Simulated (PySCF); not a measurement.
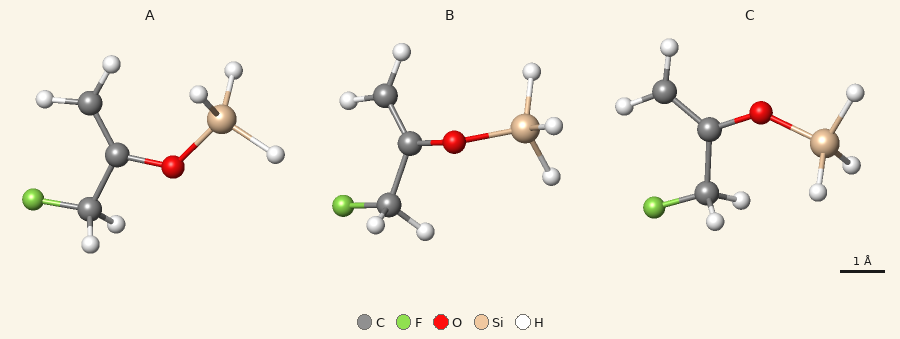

3 geometries from one relaxation of C₃H₇FOSi, in shuffled order. The picture is a ball-and-stick view, seen at a tilt.

The start comes from GFN2-xTB. Its atoms were then displaced at random by about 0.01 Å.

Level of theory: PBE0-D3(BJ)/def2-SVP geometry optimisation, gas phase in PySCF. 

Put them in the order of the run, from the start to the converged end.

Answer. C, B, A. They are steps 0, 18, 28, at +0.325 eV, +0.107 eV relative to the last. An H atom moves most after the best rigid fit: 3.34 Å. By element the largest moves are H 3.34 Å, O 1.28 Å, C 0.64 Å, Si 0.57 Å, F 0.53 Å. Near-neighbour distances that change, for instance: O–Si 1.634 → 1.684 Å, H–Si 1.452 → 1.492 Å, C–H 1.057 → 1.092 Å, C–F 1.329 → 1.362 Å. Bond angles that change, for instance: C–O–Si 136.4° → 126.7°, C–C–O 120.5° → 126.3°, O–Si–H 99.1° → 104.8°. Among other motions, groups turn about C–O by about 180°. The energy falls by 0.325 eV in 28 geometry steps. Cost: 2.7 min on 1 thread of Arm Neoverse V1 (shared host).
